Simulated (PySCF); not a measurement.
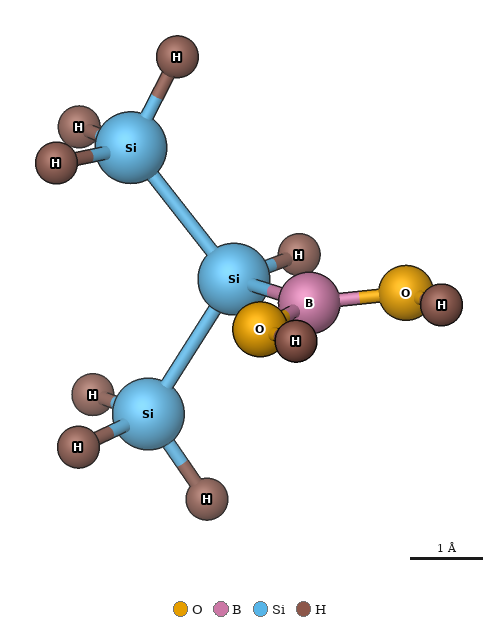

**Figure 1.** The input geometry (ball-and-stick view, seen at a tilt).

Run report: BSi3H9O2, spin–spin coupling calculation

The run: spin–spin coupling calculation of BSi3H9O2. Method and program: LDA/3-21G indirect spin-spin coupling, non-relativistic, gas phase (PySCF 2.14.0).

The geometry comes from this level: GFN2-xTB. It belongs to a series of runs on one base structure; here: LDA/3-21G; grid level 1.

### Input file
```
{"job": {"kind": "j", "xc": "LDA", "basis": "3-21G", "grid": 1}, "charge": 0, "multiplicity": 1}
O      1.527269    -0.647940     1.641101
B      1.380889    -0.941377     0.323674
O      2.226146    -1.761646    -0.342237
Si    -0.130738    -0.118625    -0.618888
Si    -2.195732    -0.723070     0.277705
Si     0.042861     2.202977    -0.744372
H      2.262597    -1.041501     2.117636
H      2.959984    -2.153374     0.139390
H     -0.160227    -0.584704    -2.027848
H     -2.343340    -0.309650     1.677489
H     -2.488193    -2.163117     0.275635
H     -3.309046    -0.099812    -0.442653
H      1.279792     2.707805    -1.356215
H     -0.008828     2.840388     0.575970
H     -1.047849     2.801635    -1.518301
```

The first line tells a small driver script what to run in PySCF; the rest is the geometry in Å.

Launched with:
```bash
OMP_NUM_THREADS=1 python <driver script> task.json out
```

### What the program printed
```
final grid: 57024 points
cycle   1  E = -1038.6491150682  dE = -1.922e-01  |g| = 8.748e-01  |ddm| = 3.435e+00
cycle   2  E = -1038.3677065604  dE =  2.814e-01  |g| = 1.517e+00  |ddm| = 2.028e+00
cycle   3  E = -1038.7888450734  dE = -4.211e-01  |g| = 9.270e-02  |ddm| = 1.308e+00
cycle   4  E = -1038.7909074258  dE = -2.062e-03  |g| = 4.097e-02  |ddm| = 1.968e-01
cycle   5  E = -1038.7915016365  dE = -5.942e-04  |g| = 7.948e-03  |ddm| = 1.027e-01
cycle   6  E = -1038.7915309596  dE = -2.932e-05  |g| = 1.905e-03  |ddm| = 2.368e-02
cycle   7  E = -1038.7915321813  dE = -1.222e-06  |g| = 4.112e-04  |ddm| = 3.170e-03
cycle   8  E = -1038.7915322151  dE = -3.384e-08  |g| = 2.741e-04  |ddm| = 9.077e-04
cycle   9  E = -1038.7915322305  dE = -1.540e-08  |g| = 6.386e-05  |ddm| = 2.629e-04
cycle  10  E = -1038.7915322316  dE = -1.053e-09  |g| = 1.222e-05  |ddm| = 1.299e-04
cycle  11  E = -1038.7915322316  dE = -7.913e-11  |g| = 3.842e-06  |ddm| = 3.635e-05
converged SCF energy = -1038.7915322316

Indirect spin-spin couplings (Hz)
  i      j    bonds     total        FC       PSO       DSO        SD
  0 O    1 B    1      7.432     4.007     3.702    -0.171    -0.106
  0 O    3 Si   2     20.509    20.463     0.027     0.008     0.012
  0 O    4 Si   3     -0.523    -0.523    -0.029     0.002     0.026
  0 O    5 Si   3     -0.489    -0.494    -0.026     0.001     0.031
  0 O    6 H    1    -43.600   -33.642    -9.317    -0.641         -
  0 O    7 H    3     -2.533    -3.750     1.183     0.034         -
  0 O    8 H    3     -6.560    -6.764     0.015     0.189         -
  1 B    2 O    1      6.922     3.465     3.739    -0.168    -0.115
  1 B    3 Si   1    -74.517   -74.435     0.615    -0.191    -0.506
  1 B    4 Si   2     -1.176    -1.238     0.017    -0.018     0.062
  1 B    5 Si   2     -1.170    -1.232     0.017    -0.018     0.064
  1 B    6 H    2     -1.946    -0.329    -0.654    -0.904    -0.058
  1 B    7 H    2     -2.042    -0.396    -0.659    -0.926    -0.060
  1 B    8 H    2     -0.865    -0.840    -0.067     0.024     0.019
  1 B    9 H    3     -0.126    -0.137    -0.030     0.046    -0.005
  1 B   10 H    3      0.026    -0.020    -0.023     0.072    -0.003
  1 B   11 H    3      5.294     5.559     0.033    -0.301     0.002
  1 B   12 H    3      0.134     0.073    -0.025     0.089    -0.003
  1 B   13 H    3     -0.197    -0.203    -0.028     0.039    -0.005
  1 B   14 H    3      5.263     5.528     0.033    -0.300     0.002
  2 O    3 Si   2     19.101    19.012     0.067     0.005     0.017
  2 O    4 Si   3      1.887     1.902     0.009    -0.013    -0.012
  2 O    5 Si   3      1.663     1.668     0.013    -0.012    -0.006
  2 O    6 H    3     -2.539    -3.757     1.182     0.036         -
  2 O    7 H    1    -43.926   -34.041    -9.256    -0.630         -
  2 O    8 H    3      0.039     0.079     0.016    -0.055         -
  2 O    9 H    4      0.238     0.151    -0.001     0.088         -
  2 O   10 H    4      0.192     0.162     0.012     0.018         -
  2 O   11 H    4     -1.290    -1.396    -0.014     0.120         -
  2 O   12 H    4      0.171     0.148     0.013     0.010         -
  2 O   13 H    4      0.222     0.135    -0.001     0.088         -
  2 O   14 H    4     -1.188    -1.292    -0.013     0.117         -
  3 Si   4 Si   1     22.992    22.542    -1.482     0.044     1.888
  3 Si   5 Si   1     22.711    22.261    -1.480     0.044     1.887
  3 Si   6 H    3     -6.967    -7.217    -0.124     0.375    -0.001
  3 Si   7 H    3     -6.668    -6.904    -0.140     0.370     0.005
  3 Si   8 H    1    -90.057   -89.282    -0.061    -0.404    -0.310
  3 Si   9 H    2     -1.720    -1.734    -0.038     0.090    -0.038
  3 Si  10 H    2     -2.664    -2.706    -0.050     0.117    -0.023
  3 Si  11 H    2     -1.022    -1.086    -0.006     0.091    -0.021
  3 Si  12 H    2     -2.707    -2.748    -0.051     0.115    -0.023
  3 Si  13 H    2     -1.713    -1.732    -0.034     0.090    -0.037
  3 Si  14 H    2     -0.997    -1.063    -0.007     0.094    -0.021
  4 Si   5 Si   2      0.169     0.309    -0.041    -0.005    -0.095
  4 Si   6 H    4      0.482     0.329    -0.077     0.206     0.023
  4 Si   7 H    4     -0.563    -0.698    -0.074     0.196     0.013
  4 Si   8 H    2      0.032     0.024    -0.022     0.062    -0.032
  4 Si   9 H    1    -96.657   -96.227     0.146    -0.242    -0.335
  4 Si  10 H    1    -98.759   -98.359     0.148    -0.231    -0.317
  4 Si  11 H    1    -96.967   -96.554     0.156    -0.235    -0.333
  4 Si  12 H    3     -6.399    -6.573    -0.044     0.211     0.007
  4 Si  13 H    3     -0.228    -0.241    -0.028     0.015     0.027
  4 Si  14 H    3     -0.368    -0.370    -0.027     0.003     0.026
  5 Si   6 H    4      0.478     0.327    -0.077     0.204     0.023
  5 Si   7 H    4     -0.452    -0.586    -0.075     0.195     0.014
  5 Si   8 H    2      0.196     0.190    -0.022     0.061    -0.032
  5 Si   9 H    3     -0.085    -0.105    -0.028     0.022     0.026
  5 Si  10 H    3     -6.365    -6.539    -0.044     0.211     0.007
  5 Si  11 H    3     -0.560    -0.553    -0.029    -0.005     0.028
  5 Si  12 H    1    -98.562   -98.161     0.148    -0.232    -0.317
  5 Si  13 H    1    -96.127   -95.694     0.144    -0.241    -0.335
  5 Si  14 H    1    -97.601   -97.195     0.162    -0.234    -0.334
  6 H    7 H    4      1.521     0.571    -1.020     1.969         -
  6 H    8 H    4      1.116     2.395     0.441    -1.721         -
  6 H    9 H    5     -0.483    -0.017     0.229    -0.695         -
  6 H   10 H    5     -0.503     0.047     0.214    -0.764         -
  6 H   11 H    5     -0.932     0.066     0.288    -1.285         -
  6 H   12 H    5     -0.478     0.050     0.209    -0.738         -
  6 H   13 H    5     -0.486    -0.016     0.225    -0.695         -
  6 H   14 H    5     -0.904     0.088     0.285    -1.277         -
  7 H    8 H    4     -1.178    -0.022     0.477    -1.633         -
  7 H    9 H    5     -0.659    -0.066     0.229    -0.822         -
  7 H   10 H    5     -0.490    -0.049     0.191    -0.633         -
  7 H   11 H    5     -0.252     0.620     0.267    -1.138         -
  7 H   12 H    5     -0.462    -0.039     0.188    -0.611         -
  7 H   13 H    5     -0.664    -0.062     0.229    -0.832         -
  7 H   14 H    5     -0.293     0.578     0.266    -1.138         -
  8 H    9 H    3      6.339     7.863     0.214    -1.738         -
  8 H   10 H    3      0.134     0.342     0.024    -0.232         -
  8 H   11 H    3      0.097     0.222     0.012    -0.137         -
  8 H   12 H    3     -0.063     0.184     0.032    -0.279         -
  8 H   13 H    3      6.356     7.877     0.214    -1.735         -
  8 H   14 H    3      0.358     0.444     0.005    -0.090         -
  9 H   10 H    2     -3.986    -2.674     0.194    -1.506         -
  9 H   11 H    2     -4.194    -2.814     0.203    -1.583         -
  9 H   12 H    4     -1.125    -0.339     0.137    -0.923         -
  9 H   13 H    4      0.280    -0.120    -0.088     0.488         -
  9 H   14 H    4     -0.230     0.032     0.044    -0.305         -
 10 H   11 H    2     -3.768    -2.402     0.210    -1.576         -
 10 H   12 H    4      1.712     2.599     0.175    -1.062         -
 10 H   13 H    4     -1.152    -0.352     0.138    -0.938         -
 10 H   14 H    4     -1.076    -0.340     0.126    -0.863         -
 11 H   12 H    4     -1.098    -0.341     0.128    -0.885         -
 11 H   13 H    4     -0.165     0.018     0.029    -0.212         -
 11 H   14 H    4      0.447    -0.108    -0.111     0.667         -
 12 H   13 H    2     -4.107    -2.807     0.193    -1.493         -
 12 H   14 H    2     -3.686    -2.313     0.211    -1.584         -
 13 H   14 H    2     -4.179    -2.803     0.203    -1.580         -
```

### Key numbers

```json
{"quantity": "outcome", "value": "converged"}
{"quantity": "total energy", "value": "−1038.791532 hartree"}
{"quantity": "HOMO", "value": "−6.81 eV"}
{"quantity": "LUMO", "value": "−0.76 eV"}
{"quantity": "dipole moment", "value": "4.66 D"}
{"quantity": "hardware", "value": "1 CPU thread, shared host"}
{"quantity": "wall time", "value": "12 s"}
{"quantity": "peak memory", "value": "0.52 GiB"}
```

Settings chosen away from the usual ones: LDA/3-21G; grid level 1.

Hardware: one thread of Intel Xeon Platinum 8259CL. The machine was shared with other jobs.
